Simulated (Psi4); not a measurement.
# CH4BS (SMILES C[B]S) at UB1B95/aug-cc-pVDZ (density fitting)

Aim: the energy change on altering one bond length of CH4BS at UB1B95/aug-cc-pVDZ (density fitting), from 2 runs. 

The results are computed with Psi4 1.11.

7 further runs of the same task are left out: 5 that didn't finish, 2 set aside as unsound or not needed.

## (1) The structure to begin with

CH4BS: 7 atoms, total charge 0, spin state doublet. As SMILES, `C[B]S`. The shape is that of a PBE0-D4/def2-TZVP optimisation. This is one conformer, not always the lowest.

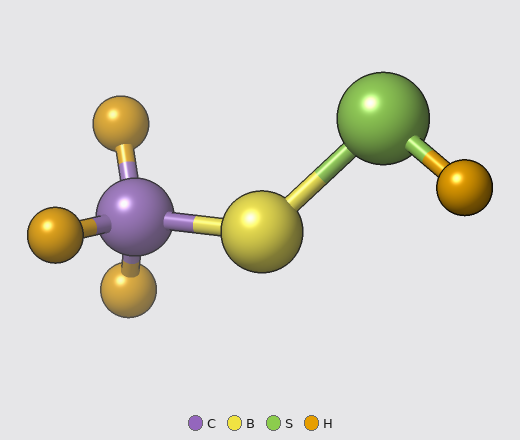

The structure, seen from a chosen angle (carbon purple, boron yellow, sulfur green, hydrogen amber).

## (2) The energy at UB1B95/aug-cc-pVDZ (density fitting)

job.in

```
memory 1600 mb

molecule molecule1 {
  0 2
  C     -1.65766776     0.85888052    -0.30292310
  B      0.39589762    -1.07997848     0.45523502
  S      3.69044615    -0.81333812     0.10091138
  H     -2.98538933    -0.01398397    -1.62913289
  H     -0.93144601     2.59761753    -1.16010287
  H     -2.78073199     1.37250808     1.35757925
  H      4.38473153    -3.05001797     1.09188375
  units bohr
  symmetry c1
}

set {
  basis     aug-cc-pVDZ
  reference uks
  scf_type  mem_df
}

e_tot, wfn = energy("b1b95", return_wfn=True)
```

On the command line:

```console
$ psi4 -n 1 job.in job.out
```

job.out (excerpt; [...] marks lines left out):

```text
[...]
  Running in c1 symmetry.
[...]
  Nuclear repulsion =   80.534979953846118
[...]
  Multiplicity = 2
[...]
  Nalpha       = 16
  Nbeta        = 15
[...]
    Number of basis functions: 109
[...]
   @DF-UKS iter   1:  -463.20401956173021   -2.02683e-01   6.94597e-03 DIIS/ADIIS
[...]
   @DF-UKS iter   9:  -463.52753136727222   -2.75822e-08   4.85012e-07 DIIS
[...]
   @S^2 Observed:                7.534817633E-01
[...]
    Orbital Energies [Eh]
    ---------------------
    Alpha Occupied:
       1A    -89.203452     2A    -10.270650     3A     -8.051513
       4A     -6.866684     5A     -5.986860     6A     -5.983808
       7A     -5.981067     8A     -0.779030     9A     -0.727450
      10A     -0.494111    11A     -0.436373    12A     -0.423018
      13A     -0.396609    14A     -0.367622    15A     -0.304614
      16A     -0.196717
    Alpha Virtual:
      17A     -0.030103    18A     -0.003898    19A      0.017258
      20A      0.027054    21A      0.030521    22A      0.043261
      23A      0.060441    24A      0.062275    25A      0.062327
[...]
  @DF-UKS Final Energy:  -463.52753136727222
   => Energetics <=
    Nuclear Repulsion Energy =             80.5349799538461184
    One-Electron Energy =                -796.2399480543920163
    Two-Electron Energy =                 278.8909697581587466
    DFT Exchange-Correlation Energy =     -26.7135330248850416
    Empirical Dispersion Energy =           0.0000000000000000
    VV10 Nonlocal Energy =                  0.0000000000000000
    Total Energy =                       -463.5275313672722177
[...]
 Multipole Moments:
 ------------------------------------------------------------------------------------
     Multipole            Electronic (a.u.)      Nuclear  (a.u.)        Total (a.u.)
 ------------------------------------------------------------------------------------
 L = 1.  Multiply by 2.5417464519 to convert [e a0] to [Debye]
 Dipole X            :          3.7376879           -3.8299208           -0.0922328
 Dipole Y            :         -1.6372413            1.6583182            0.0210769
 Dipole Z            :          0.5011557           -0.5047244           -0.0035686
 Magnitude           :                                                    0.0946777
[...]
```

It took 16 s on 1 thread of Intel Xeon 6975P-C (Granite Rapids), shared host; peak memory 0.87 GiB.

## (3) The distorted shape, same level

ch4bs.xyz

```xyz
7
CH4BS
C     -2.620557     0.313403     0.027195
B     -1.533857    -0.712597     0.428395
S      1.952900    -0.430400     0.053400
H     -3.323157    -0.148497    -0.674605
H     -2.236257     1.233503    -0.426405
H     -3.214857     0.585203     0.905895
H      2.320300    -1.614000     0.577800
```

job.py

```python
import psi4

psi4.set_memory(1600000000)
psi4.set_num_threads(1)
psi4.set_output_file('output.dat', False)

with open('ch4bs.xyz') as f:
    atoms = ''.join(f.readlines()[2:])
geom = psi4.geometry('0 2\n' + atoms + 'symmetry c1')

options = {'basis': 'aug-cc-pVDZ', 'reference': 'uks', 'scf_type': 'mem_df'}
psi4.set_options(options)

result = psi4.energy('b1b95', molecule=geom)
print('E =', round(result, 9))
for k, v in sorted(psi4.core.scalar_variables().items()):
    print(f'{k:45s} {v:18.10f}')
```

On the command line:

```console
$ python job.py
```

output.dat (excerpt; [...] marks lines left out):

```text
[...]
  Running in c1 symmetry.
[...]
  Nuclear repulsion =   59.336610664261379
[...]
  Multiplicity = 2
[...]
  Nalpha       = 16
  Nbeta        = 15
[...]
    Number of basis functions: 109
[...]
   @DF-UKS iter   1:  -463.05777831679228   -5.49913e-01   6.93877e-03 DIIS/ADIIS
[...]
   @DF-UKS iter  14:  -463.39811299922729   -8.85179e-08   4.33140e-07 DIIS
[...]
   @S^2 Observed:                7.855568146E-01
[...]
    Orbital Energies [Eh]
    ---------------------
    Alpha Occupied:
       1A    -89.188108     2A    -10.298089     3A     -8.032152
       4A     -6.924377     5A     -5.974410     6A     -5.965878
       7A     -5.957753     8A     -0.771317     9A     -0.721340
      10A     -0.477590    11A     -0.459643    12A     -0.457024
      13A     -0.393143    14A     -0.299782    15A     -0.255753
      16A     -0.251311
    Alpha Virtual:
      17A     -0.065829    18A     -0.064038    19A     -0.004017
      20A      0.015938    21A      0.024068    22A      0.024645
      23A      0.053195    24A      0.064985    25A      0.067847
[...]
  @DF-UKS Final Energy:  -463.39811299922729
   => Energetics <=
    Nuclear Repulsion Energy =             59.3366106642613786
    One-Electron Energy =                -753.9017999093833851
    Two-Electron Energy =                 257.7561690241293491
    DFT Exchange-Correlation Energy =     -26.5890927782345976
    Empirical Dispersion Energy =           0.0000000000000000
    VV10 Nonlocal Energy =                  0.0000000000000000
    Total Energy =                       -463.3981129992272940
[...]
 Multipole Moments:
 ------------------------------------------------------------------------------------
     Multipole            Electronic (a.u.)      Nuclear  (a.u.)        Total (a.u.)
 ------------------------------------------------------------------------------------
 L = 1.  Multiply by 2.5417464519 to convert [e a0] to [Debye]
 Dipole X            :          3.4099315           -4.8996266           -1.4896951
 Dipole Y            :         -1.2008868            1.5717426            0.3708558
 Dipole Z            :          0.3212339           -0.3896794           -0.0684455
 Magnitude           :                                                    1.5366881
[...]
```

On the terminal:

```text
E = -463.398112999
CURRENT ENERGY                                   -463.3981129992
CURRENT REFERENCE ENERGY                         -463.3981129992
DD SOLVATION ENERGY                                 0.0000000000
DFT FUNCTIONAL TOTAL ENERGY                      -463.3981129992
DFT TOTAL ENERGY                                 -463.3981129992
DFT VV10 ENERGY                                     0.0000000000
DFT XC ENERGY                                     -26.5890927782
GRID ELECTRONS ALPHA                               16.0000005289
GRID ELECTRONS BETA                                15.0000008411
GRID ELECTRONS TOTAL                               31.0000013700
NUCLEAR REPULSION ENERGY                           59.3366106643
ONE-ELECTRON ENERGY                              -753.9017999094
PCM POLARIZATION ENERGY                             0.0000000000
PE ENERGY                                           0.0000000000
SCF ITERATION ENERGY                             -463.3981129992
SCF ITERATIONS                                     14.0000000000
SCF TOTAL ENERGY                                 -463.3981129992
TWO-ELECTRON ENERGY                               257.7561690241
XC GRID RADIAL POINTS                              75.0000000000
XC GRID SPHERICAL POINTS                          302.0000000000
XC GRID TOTAL POINTS                           154000.0000000000
```

It took 19 s on 1 thread of Intel Xeon 6975P-C (Granite Rapids), shared host; peak memory 1.3 GiB.

## (4) What came out

Level: UB1B95/aug-cc-pVDZ (density fitting).

```
                                                         quantity          value
                                        first shape: total energy  -463.52753 Eh
                                       first shape: dipole moment         0.24 D
                  first shape: HOMO energy (highest over α and β)       -5.35 eV
                   first shape: LUMO energy (lowest over α and β)       -1.35 eV
                                                first shape: ⟨S²⟩          0.753
                                    distorted shape: total energy  -463.39811 Eh
                                   distorted shape: dipole moment         3.91 D
              distorted shape: HOMO energy (highest over α and β)       -6.55 eV
               distorted shape: LUMO energy (lowest over α and β)       -3.82 eV
                                            distorted shape: ⟨S²⟩          0.786
energy change with the B2–S3 bond stretched from 1.759 to 3.518 Å       3.522 eV
```

With the B2–S3 bond stretched from 1.759 to 3.518 Å the energy rises by 3.52 eV (340 kJ/mol). The first shape isn't relaxed at this level, so the change isn't measured from a minimum.
